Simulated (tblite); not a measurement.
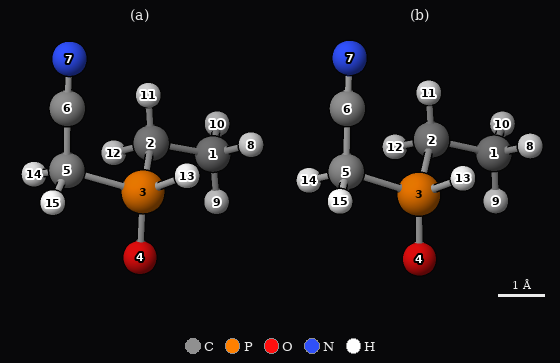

The structure of C₄H₈NOP before (left) and after (right) a relaxation, at one scale.

The picture is a ball-and-stick view, seen from a free direction.

Method: tblite, GFN2-xTB geometry optimisation, gas phase. 

Q: What changed between the two?

A: After 82 geometry steps the energy has fallen by 26.5 kJ/mol. The largest move after the best rigid fit is that of H14, 0.28 Å. Largest moves by element: H 0.28 Å, N 0.19 Å, P 0.18 Å, C 0.09 Å, O 0.08 Å. Near-neighbour distances that change, for instance: P3–O4 1.503 → 1.463 Å, P3–C5 1.821 → 1.850 Å, C5–C6 1.457 → 1.430 Å, P3–H13 1.419 → 1.396 Å. Bond angles that change, for instance: C2–P3–O4 108.1° → 115.6°, C5–P3–H13 109.2° → 102.7°, C2–P3–H13 110.4° → 104.1°.

The GFN2-xTB geometry optimisation behind this (15 atoms in its input) took 0.71 s (wall time) on one thread of AMD EPYC 7R43, with a peak memory of 0.18 GiB. The host was shared with other jobs.
